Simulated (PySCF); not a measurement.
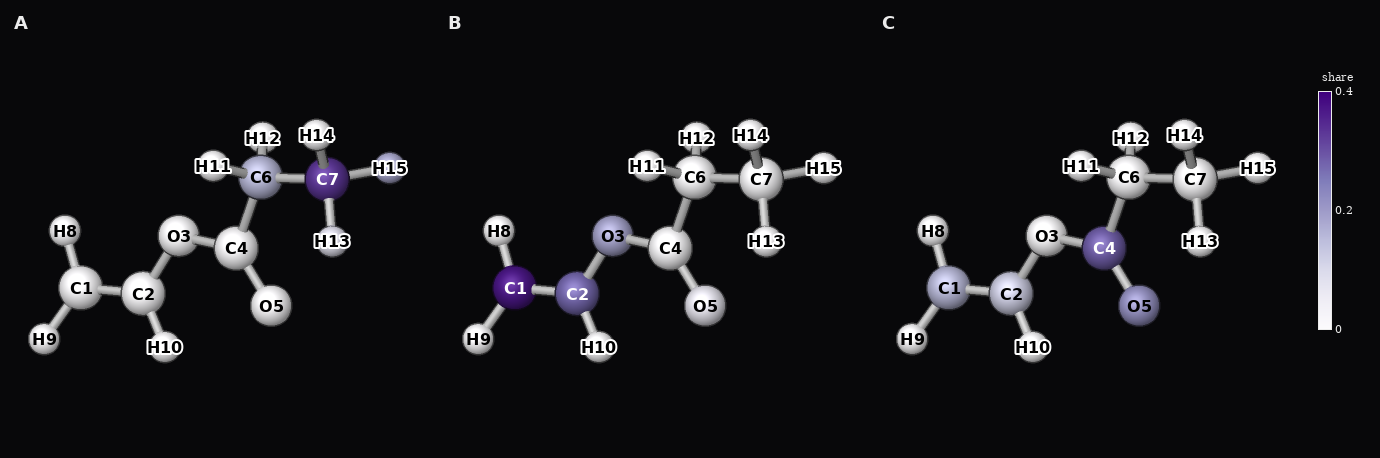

Each panel colours the atoms by their Löwdin share in one orbital (up to four of the largest shares; other atoms are shown as zero). Geometry: a distorted geometry made from a computed GFN2-xTB structure, not a minimum. Level of theory: B3LYP/def2-SVPD (PySCF 2.14.0).

> The panels show the HOMO−2, HOMO, LUMO, in some order. Which is which?

A: HOMO−2, −9.23 eV; C7 0.33, H15 0.17, C6 0.15, H13 0.08
B: HOMO, −7.36 eV; C1 0.37, C2 0.27, O3 0.18, O5 0.06
C: LUMO, −0.97 eV; C4 0.28, O5 0.21, C1 0.15, C2 0.12

Run time: the TDDFT B3LYP/def2-SVPD run behind this (15 atoms in its input) took 23 s (wall time) on one thread (processor not recorded).
